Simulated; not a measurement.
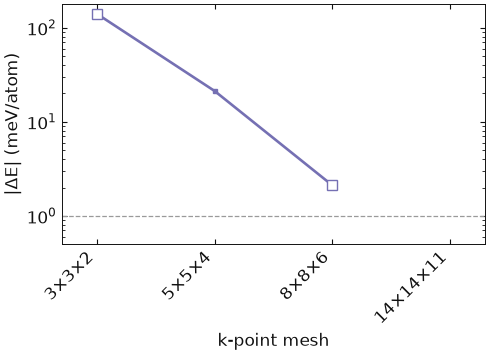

Scan of the k-point mesh.
- system: NbPb (P4/mmm, 2 atoms in the cell)
- method: DFT, r2SCAN, PAW with the program's default frozen-core files, scalar-relativistic; cutoff 500 eV, Fermi–Dirac smearing of 0.05 eV
ΔE is the free energy less its value at the densest setting, 14×14×11.
Dashed lines or grey bands mark the tolerance: 1 meV/atom.
On logarithmic panels, open markers lie below the reference value and filled ones above.

Q: From which setting is the free energy converged to 1 meV/atom?

A: The free energy at the last setting but one, 8×8×6, is still more than 1 meV/atom from the densest setting's value, so the scan doesn't show it converged. It is off by 140 meV/atom at 3×3×2, 21 meV/atom at 5×5×4 and 2.1 meV/atom at 8×8×6.

Cost: 4 timed runs behind this (inputs of 2 atoms) needed 5.1 to 28 s of wall time each, on one thread of Arm Neoverse V1. The hosts were shared with other jobs. The program was a development build.
